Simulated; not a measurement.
# FH5W: molecular dynamics

Purpose: to follow the molecule's vibrations and see whether its bonds hold. The start is relaxed first. Runs: 150 steps of 0.5 fs under a Langevin thermostat at 400 K; 150 steps of 0.5 fs under a Langevin thermostat at 500 K.

All numbers below are computed with an electronic-structure code (RKS r2SCANh/def2-SVP).

### Step 1. Starting point

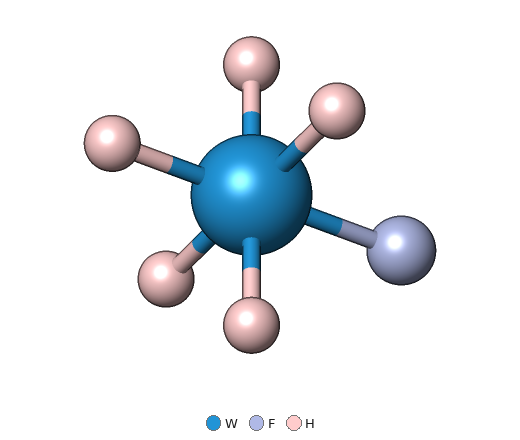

The starting structure, seen from a free direction (tungsten blue, fluorine light blue, hydrogen pink).

Structure file:

```xyz
7

W     0.0000    0.0000    0.0000
F     0.0000    0.0000    1.8500
H     1.7200    0.0000    0.0000
H     0.0000    1.7200    0.0000
H    -1.7200    0.0000    0.0000
H     0.0000   -1.7200    0.0000
H     0.0000    0.0000   -1.7200
```

### Step 2. Preparing the start

The input, input.yaml:

```yaml
crystal:
  periodic: [false, false, false]
  atoms:
    - { symbol: W, position_ang: [0.0, 0.0, 0.0] }
    - { symbol: F, position_ang: [0.0, 0.0, 1.85] }
    - { symbol: H, position_ang: [1.72, 0.0, 0.0] }
    - { symbol: H, position_ang: [0.0, 1.72, 0.0] }
    - { symbol: H, position_ang: [-1.72, 0.0, 0.0] }
    - { symbol: H, position_ang: [0.0, -1.72, 0.0] }
    - { symbol: H, position_ang: [0.0, 0.0, -1.72] }
basis:
  gaussian: { orbitals: def2-SVP }
hamiltonian:
  xc: r2scanh
relax:
  f_tol: 0.02
  max_steps: 40
```

Started as:

```sh
> dft run input.yaml --threads 1 --pin off --max-ram 2048MiB --backend cpu --events-out ev --progress --plain --runs-dir out
```

The program printed, cut to the lines that bear on the results:

```text
Warning: RAYON_NUM_THREADS=1 ignored (pool sized by the plan → 1); use --threads N
[...]
Functional definition: r2SCANh
[...]
772 factors; integrals over basis functions are off by at most 1.9e-4 eV
[...]
mean field -4613.51000657 eV, -169.5433655920 hartree, gradient 1.2e-5 eV, S^2 0.000000; 6 other end points of the search recorded, 0 dependent functions left out
[...]
reference -4613.51002509 eV, -169.5433662728 hartree; 14, 14 occupied and 57, 57 virtual orbitals, 772 factors
relax step   1: F+E_penalty+E_count = -4613.51000657 eV  Δ(F+E_penalty+E_count) = +0.000e0 eV  max|allowed force component| = 6.696e0 eV/Å  Δτ_max = 0.0000 Å  (185 SCF iters, accepted)
[...]
relax step   4: F+E_penalty+E_count = -4617.51123000 eV  Δ(F+E_penalty+E_count) = -8.235e-1 eV  max|allowed force component| = 1.655e0 eV/Å  Δτ_max = 0.1722 Å  (32 SCF iters, accepted)
[...]
relax step   7: F+E_penalty+E_count = -4618.36705554 eV  Δ(F+E_penalty+E_count) = -2.448e-2 eV  max|allowed force component| = 1.237e-1 eV/Å  Δτ_max = 0.0449 Å  (29 SCF iters, accepted)
[...]
relax step  10: F+E_penalty+E_count = -4618.36799160 eV  Δ(F+E_penalty+E_count) = -1.037e-4 eV  max|allowed force component| = 2.630e-2 eV/Å  Δτ_max = 0.0196 Å  (27 SCF iters, accepted)
[...]
relax step  12: F+E_penalty+E_count = -4618.35715588 eV  Δ(F+E_penalty+E_count) = +1.124e-2 eV  max|allowed force component| = 7.644e-1 eV/Å  Δτ_max = 0.1951 Å  (36 SCF iters, rejected (line search))
[...]
relax step  13: F+E_penalty+E_count = -4618.37356049 eV  Δ(F+E_penalty+E_count) = -5.164e-3 eV  max|allowed force component| = 2.214e-1 eV/Å  Δτ_max = 0.0607 Å  (30 SCF iters, accepted)
[...]
772 factors; integrals over basis functions are off by at most 1.4e-3 eV
mean field -4618.39086486 eV, -169.7227338258 hartree, gradient 6.7e-5 eV, S^2 0.000000; 0 other end points of the search recorded, 0 dependent functions left out
[...]
reference -4618.39088202 eV, -169.7227344564 hartree; 14, 14 occupied and 57, 57 virtual orbitals, 772 factors
```

### Step 3. More of the same log: start relaxed

The log, continued, cut to the lines that bear on the results:

```text
relax step  14: F+E_penalty+E_count = -4618.39086486 eV  Δ(F+E_penalty+E_count) = -1.730e-2 eV  max|allowed force component| = 5.275e-1 eV/Å  Δτ_max = 0.1000 Å  (31 SCF iters, accepted)
[...]
relax step  16: F+E_penalty+E_count = -4618.43982016 eV  Δ(F+E_penalty+E_count) = -4.896e-2 eV  max|allowed force component| = 6.451e-1 eV/Å  Δτ_max = 0.0706 Å  (31 SCF iters, accepted)
[...]
relax step  18: F+E_penalty+E_count = -4618.62468390 eV  Δ(F+E_penalty+E_count) = -1.128e-1 eV  max|allowed force component| = 1.238e0 eV/Å  Δτ_max = 0.1107 Å  (32 SCF iters, accepted)
[...]
relax step  20: F+E_penalty+E_count = -4618.74296843 eV  Δ(F+E_penalty+E_count) = +1.557e-2 eV  max|allowed force component| = 5.822e-1 eV/Å  Δτ_max = 0.2000 Å  (32 SCF iters, rejected (line search))
[...]
reference -4618.85927998 eV, -169.7399477639 hartree; 14, 14 occupied and 57, 57 virtual orbitals, 772 factors
Total energy: -4618.85927998 eV, -169.7399477639 hartree
Atom 0 at    -0.301906    -0.304304     0.372295 Å, force    -0.004894    -0.005318     0.002121 eV/Å
Atom 1 at     0.253804     0.236169     2.092291 Å, force    -0.000218     0.001180     0.004688 eV/Å
Atom 2 at     1.218492     0.084438    -0.113738 Å, force     0.003947    -0.013401    -0.004909 eV/Å
Atom 3 at     0.077790     1.216487    -0.117471 Å, force    -0.006865     0.006896    -0.001263 eV/Å
Atom 4 at    -1.617521     0.426652    -0.409020 Å, force     0.008788     0.000408    -0.003053 eV/Å
Atom 5 at     0.405889    -1.620807    -0.429963 Å, force     0.004697     0.010614     0.000107 eV/Å
Atom 6 at    -0.036548    -0.038635    -1.264394 Å, force    -0.005456    -0.000379     0.002309 eV/Å
Dipole moment:    -0.384990    -0.382470     0.154441 e Å
```

It took 2.2 min on 1 thread of Arm Neoverse V1, shared host; peak memory 0.16 GiB.

The steps of the relaxation:

```
step  energy from step 1 (eV)  largest force component (eV/Å)
   1                   0.0000                          6.6963
   2                  -1.8179                          2.9738
   3                  -3.1777                          3.6443
   4                  -4.0012                          1.6547
   5                  -4.7509                          0.8310
   6                  -4.8326                          0.4533
   7                  -4.8570                          0.1237
   8                  -4.8579                          0.0284
   9                  -4.8579                          0.0020
  10                  -4.8580                          0.0263
  11                  -4.8584                          0.0530
 12x                  -4.8471                          0.7644
  13                  -4.8636                          0.2214
  14                  -4.8809                          0.5275
 15x                  -4.8670                          1.7263
  16                  -4.9298                          0.6451
  17                  -5.0019                          0.7574
  18                  -5.1147                          1.2377
  19                  -5.2485                          1.4443
 20x                  -5.2330                          0.5822
  21                  -5.3306                          0.7117
  22                  -5.3458                          0.2239
  23                  -5.3477                          0.0340
  24                  -5.3493                          0.0134
```

Step 1 is the start. 3 steps were tried and not accepted (12, 15, 20; marked x where the table lists them).

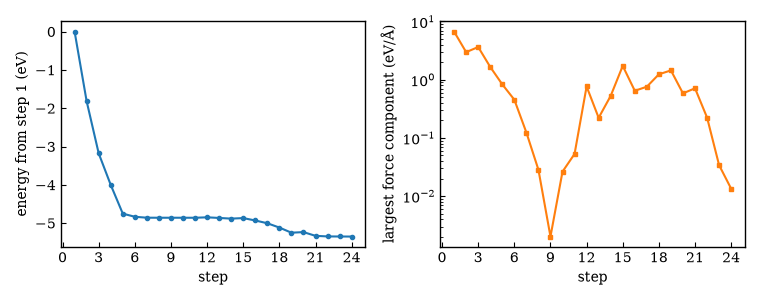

Energy and largest force along the relaxation.

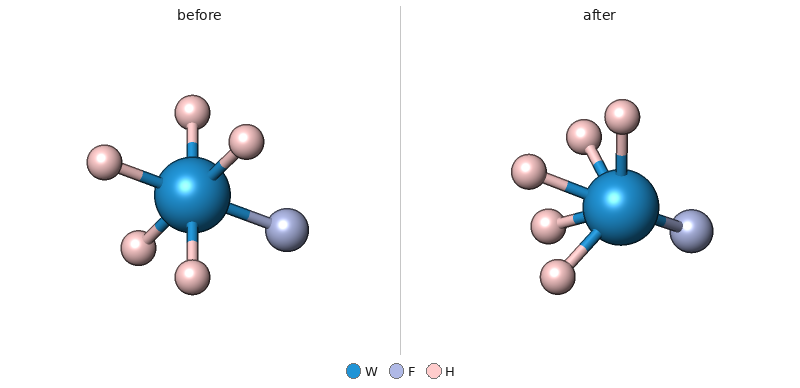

Before and after, at one scale.

After: Bond lengths: W1–F2 1.887 Å, W1–H3 1.643 Å, W1–H4 1.642 Å, W1–H5 1.696 Å, W1–H6 1.696 Å, W1–H7 1.679 Å. Angles (14 of 15 angles, heavy atoms first): F2–W1–H3 85.9°, F2–W1–H4 86.5°, F2–W1–H5 121.7°, F2–W1–H6 122.0°, F2–W1–H7 142.8°, H3–W1–H4 58.6°, H3–W1–H5 118.7°, H3–W1–H6 70.0°, H3–W1–H7 61.8°, H4–W1–H5 69.1°, H4–W1–H6 118.8°, H4–W1–H7 61.7°, H5–W1–H6 116.1°, H5–W1–H7 66.8°.

### Step 4. Run 1

150 steps of 0.5 fs under a Langevin thermostat at 400 K, from the relaxed start. H is given a mass of 2.014 u.

The input, input.yaml:

```yaml
crystal:
  periodic: [false, false, false]
  atoms:
    - { symbol: W, position_ang: [-0.301906, -0.304304, 0.372295] }
    - { symbol: F, position_ang: [0.253804, 0.236169, 2.092291] }
    - { symbol: H, position_ang: [1.218492, 0.084438, -0.113738] }
    - { symbol: H, position_ang: [0.07779, 1.216487, -0.117471] }
    - { symbol: H, position_ang: [-1.617521, 0.426652, -0.40902] }
    - { symbol: H, position_ang: [0.405889, -1.620807, -0.429963] }
    - { symbol: H, position_ang: [-0.036548, -0.038635, -1.264394] }
basis:
  gaussian: { orbitals: def2-SVP }
hamiltonian:
  xc: r2scanh
md:
  timestep: 0.5
  n_steps: 150
  ensemble: nvt_langevin
  temperature: 400.0
  initial_velocities: maxwell_boltzmann
  seed: 332878
  friction: 0.02
  masses: [{ species: H, mass: 2.014 }]
```

Started as:

```sh
> dft run input.yaml --threads 1 --pin off --max-ram 2048MiB --backend cpu --events-out ev --progress --plain --runs-dir out
```

The program printed, cut to the lines that bear on the results:

```text
Warning: RAYON_NUM_THREADS=1 ignored (pool sized by the plan → 1); use --threads N
[...]
[... 1 set-up line as earlier in the session ...]
[...]
767 factors; integrals over basis functions are off by at most 5.0e-4 eV
[...]
mean field -4618.85925798 eV, -169.7399469554 hartree, gradient 6.6e-5 eV, S^2 0.000000; 0 other end points of the search recorded, 0 dependent functions left out
[...]
reference -4618.85927412 eV, -169.7399475488 hartree; 14, 14 occupied and 57, 57 virtual orbitals, 767 factors
md step     0: t =     0.00 fs  T =   342.9 K  F+E_penalty+E_count = -4618.85925798 eV  E_kin = 0.310224 eV  (25 SCF iters)
[...]
md step    19: t =     9.50 fs  T =   270.2 K  F+E_penalty+E_count = -4618.58484856 eV  E_kin = 0.244523 eV  (27 SCF iters)
[...]
md step    38: t =    19.00 fs  T =   383.5 K  F+E_penalty+E_count = -4618.63746742 eV  E_kin = 0.346985 eV  (27 SCF iters)
[...]
md step    57: t =    28.50 fs  T =   390.9 K  F+E_penalty+E_count = -4618.71981412 eV  E_kin = 0.353707 eV  (28 SCF iters)
[...]
md step    74: t =    37.00 fs  T =   247.5 K  F+E_penalty+E_count = -4618.52770667 eV  E_kin = 0.223906 eV  (28 SCF iters)
md step    75: t =    37.50 fs  T =   266.4 K  F+E_penalty+E_count = -4618.53832025 eV  E_kin = 0.241009 eV  (28 SCF iters)
```

### Step 5. The output, continued: dynamics from the start

Output, continued, cut to the lines that bear on the results:

```text
md step    76: t =    38.00 fs  T =   297.1 K  F+E_penalty+E_count = -4618.55134869 eV  E_kin = 0.268856 eV  (27 SCF iters)
[...]
md step    94: t =    47.00 fs  T =   577.3 K  F+E_penalty+E_count = -4618.67410900 eV  E_kin = 0.522310 eV  (26 SCF iters)
[...]
md step   112: t =    56.00 fs  T =   313.0 K  F+E_penalty+E_count = -4618.55887538 eV  E_kin = 0.283165 eV  (27 SCF iters)
[...]
md step   130: t =    65.00 fs  T =   312.8 K  F+E_penalty+E_count = -4618.56686396 eV  E_kin = 0.283018 eV  (26 SCF iters)
[...]
md step   148: t =    74.00 fs  T =   399.0 K  F+E_penalty+E_count = -4618.59192067 eV  E_kin = 0.361037 eV  (27 SCF iters)
[...]
md step   149: t =    74.50 fs  T =   361.6 K  F+E_penalty+E_count = -4618.57607592 eV  E_kin = 0.327178 eV  (27 SCF iters)
[...]
md step   150: t =    75.00 fs  T =   336.6 K  F+E_penalty+E_count = -4618.56121217 eV  E_kin = 0.304577 eV  (28 SCF iters)
Total energy: -4618.56122844 eV, -169.7289945719 hartree
Atom 0 at    -0.363223    -0.343662     0.333309 Å, force     1.806914     2.181400    -2.556445 eV/Å
Atom 1 at     0.274854     0.464880     1.853447 Å, force    -0.033877     0.408383     1.530333 eV/Å
Atom 2 at     1.164915    -0.781319    -0.355187 Å, force    -1.216621    -0.102687     0.372564 eV/Å
Atom 3 at     0.953469     0.686902    -0.151558 Å, force    -1.113885    -0.795165    -0.131581 eV/Å
Atom 4 at    -1.585544     0.366755    -0.703754 Å, force     0.099264    -0.455998     0.558247 eV/Å
Atom 5 at    -0.030334    -1.931637     0.280808 Å, force     0.168971    -1.369784    -0.025893 eV/Å
Atom 6 at    -0.197543    -0.271386    -1.364141 Å, force     0.289232     0.133851     0.252775 eV/Å
Dipole moment:    -0.357865    -0.167646     0.191684 e Å
```

Wall time 11 min (1 thread of Arm Neoverse V1, shared host); peak memory 0.15 GiB.

### Step 6. What the atoms did

The trajectory, every 11 steps (energies from step 0):

| time (fs) | T (K) | potential energy change (meV/atom) |
| --- | --- | --- |
| 0.0 | 343 | 0.0 |
| 5.5 | 285 | 21.4 |
| 11.0 | 283 | 44.0 |
| 16.5 | 286 | 46.6 |
| 22.0 | 522 | 12.9 |
| 27.5 | 429 | 17.6 |
| 33.0 | 278 | 41.3 |
| 38.5 | 319 | 42.1 |
| 44.0 | 445 | 27.8 |
| 49.5 | 474 | 29.4 |
| 55.0 | 350 | 40.7 |
| 60.5 | 374 | 44.5 |
| 66.0 | 313 | 40.3 |
| 71.5 | 532 | 27.6 |
| 75.0 | 337 | 42.6 |

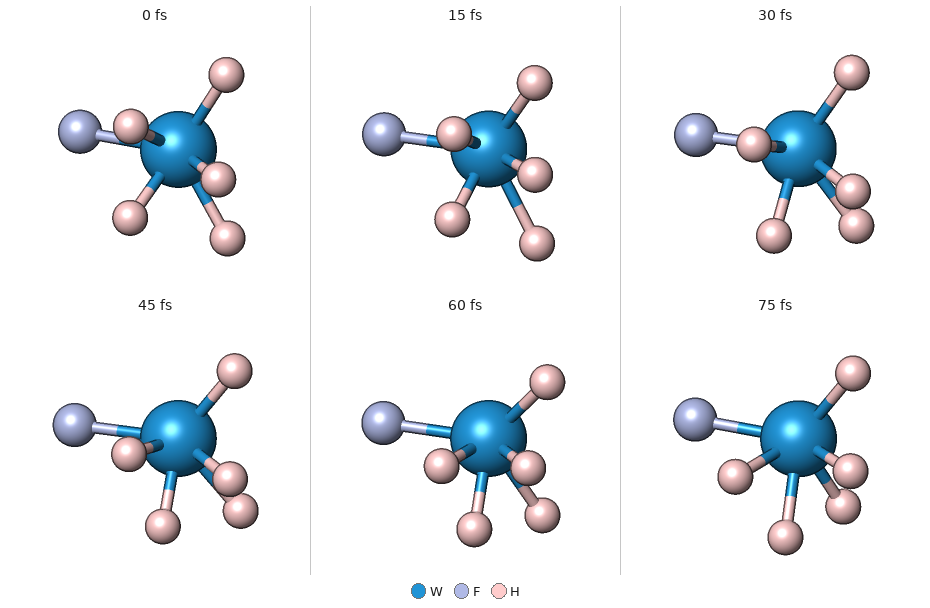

Six frames of the run, seen from a free direction. Sticks join atoms within a bonding distance in each frame.

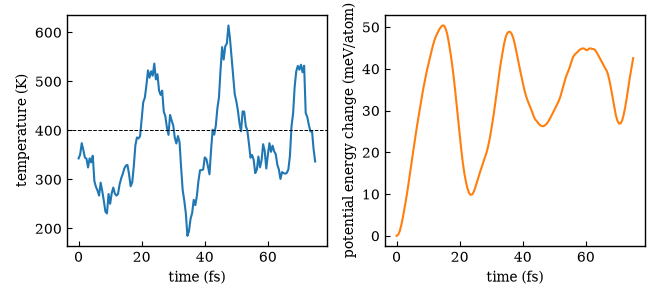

Time series of the run, each on its own scale. The dashed line is the set temperature.

[end of part 1 of 2]
